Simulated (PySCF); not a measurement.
Single-point calculation of C2H7P

- system: C2H7P (dimethylphosphine), SMILES CPC
- method: HF/6-31G*, RHF (PySCF 2.14.0)

The run did not end well. The geometry comes from this level: PBE0-D4/def2-TZVP.

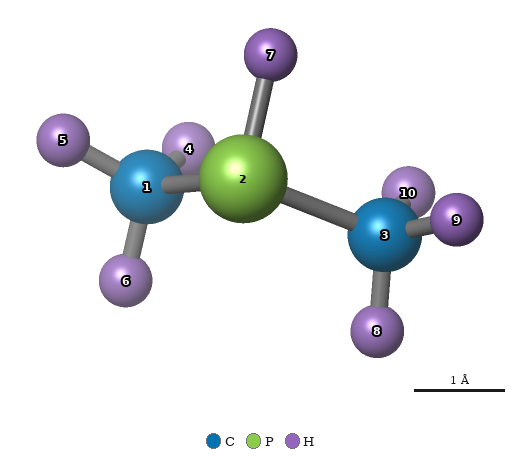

Figure 1. The input geometry (ball-and-stick view, seen at a tilt; atoms are numbered from 1 in the order of the input).

Input file (input.py):
```python
# dimethylphosphine
from pyscf import gto, scf

molecule = gto.Mole()
molecule.atom = [
    ('C', (-0.939890, 0.562750, -0.912230)),
    ('P', (0.641740, 0.851990, -0.010090)),
    ('C', (0.649850, -0.610720, 1.112180)),
    ('H', (-1.045210, -0.461770, -1.274720)),
    ('H', (-1.003490, 1.248870, -1.759000)),
    ('H', (-1.773550, 0.787080, -0.243020)),
    ('H', (1.509100, 0.316840, -1.001430)),
    ('H', (-0.090800, -0.454900, 1.899770)),
    ('H', (1.627440, -0.693200, 1.591080)),
    ('H', (0.424820, -1.546950, 0.597430)),
]
molecule.max_memory = 40
molecule.spin = 0
molecule.basis = '6-31g*'
molecule.verbose = 3
molecule.build()

mf = scf.RHF(molecule)
mf.direct_scf_tol = 0.0001
mf.conv_tol = 1e-08
mf.max_cycle = 60
mf.kernel()

etot = mf.e_tot
print(f'total energy: {etot:.8f} hartree')
```

Machine: 1 thread of Arm Neoverse V2, 24 GiB of memory available, shared host.

Run as:
```bash
OMP_NUM_THREADS=1 python input.py
```

Output:
```
SCF not converged.
SCF energy = -420.479487213398
total energy: -420.47948721 hartree
```

Outcome:

```csv
quantity,value
outcome,not converged
total energy,−420.479487 hartree
basis functions,60
HOMO,−9.25 eV
LUMO,4.78 eV
dipole moment,1.27 D
wall time,4.2 s
peak memory,0.1 GiB
```

Diagnosis:

The run did not converge. Its last values are not results.
